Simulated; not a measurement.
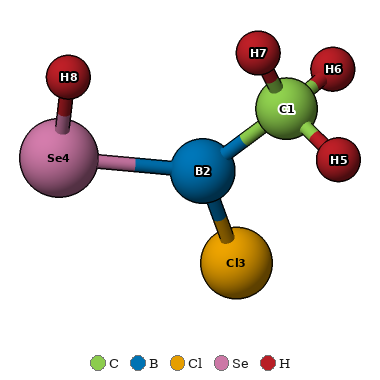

The system is CH4BClSe, SMILES CB(Cl)[SeH]; the picture shows the reference structure. The first coordinate is: angle C1–B2–Se4; the second: dihedral C1–B2–Se4–H8. Nothing is relaxed (all other coordinates rigid). Grid: 7 × 8 points. All energies are given in kJ/mol relative to the lowest grid point. Energies and slopes of some neighbouring points disagree (a jump in structure or state, or too coarse a mesh). Method: RKS PBE-D4/def2-TZVP.

Its coordinates:

```xyz
8

C     0.0230    0.9292   -0.0116
B     0.5161   -0.5507   -0.0865
Cl    2.2348   -0.8912   -0.3573
Se   -0.6036   -2.1273    0.0958
H     0.5496    1.4569    0.8009
H     0.2945    1.4618   -0.9380
H    -1.0572    1.0378    0.1479
H    -1.8652   -1.3735    0.2927
```

Range: angle C1–B2–Se4 from 90.6 to 160.6°; dihedral C1–B2–Se4–H8 from −180 to 135°.

> What landscape does the calculation give?

The lowest grid point is at angle C1–B2–Se4 = 125.6°, dihedral C1–B2–Se4–H8 = 0°. Some other grid points that lie below all their computed neighbours, which need not make them true minima: angle C1–B2–Se4 = 125.6°, dihedral C1–B2–Se4–H8 = −180° (2.8 kJ/mol higher). The highest grid point, angle C1–B2–Se4 = 160.6°, dihedral C1–B2–Se4–H8 = 90°, lies 242 kJ/mol above the lowest.

| dihedral C1–B2–Se4–H8 ↓, angle C1–B2–Se4 → | 90.6 | 102.3 | 114.0 | 125.6 | 137.3 | 149.0 | 160.6 |
| --- | --- | --- | --- | --- | --- | --- | --- |
| 135 | 168 | 81 | 40 | 29 | 46 | 100 | 213 |
| 90 | 235 | 130 | 80 | 63 | 77 | 128 | 242 |
| 45 | 197 | 91 | 42 | 27 | 42 | 94 | 206 |
| 0 | 215 | 72 | 16 | 0 | 15 | 67 | 179 |
| −45 | 197 | 91 | 42 | 27 | 42 | 94 | 206 |
| −90 | 235 | 130 | 80 | 63 | 77 | 128 | 242 |
| −135 | 167 | 81 | 40 | 29 | 46 | 100 | 213 |
| −180 | 120 | 45 | 10 | 3 | 22 | 76 | 189 |

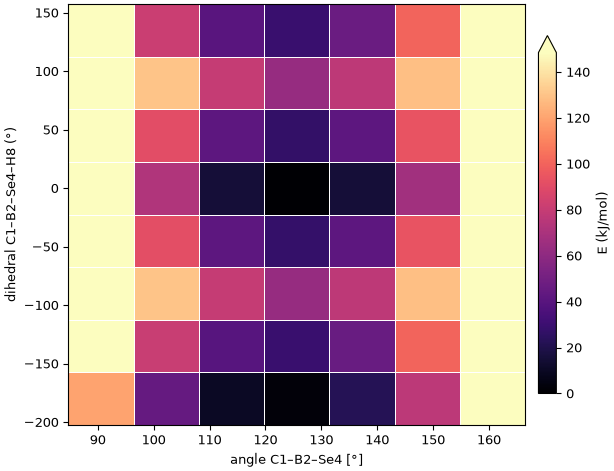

The picture shows one coloured cell a grid point, one colour for all values above the top of the scale.

Each point was launched as `dft run input.yaml --threads 1 --pin off --max-ram 2560MiB --backend cpu --events-out ev --progress --plain --runs-dir out`. Time for the 56 points that were run: 7.8 min on 1 thread of Intel(R) Xeon(R) Platinum 8259CL CPU @ 2.50GHz (Skylake/Cascade Lake) (shared host).
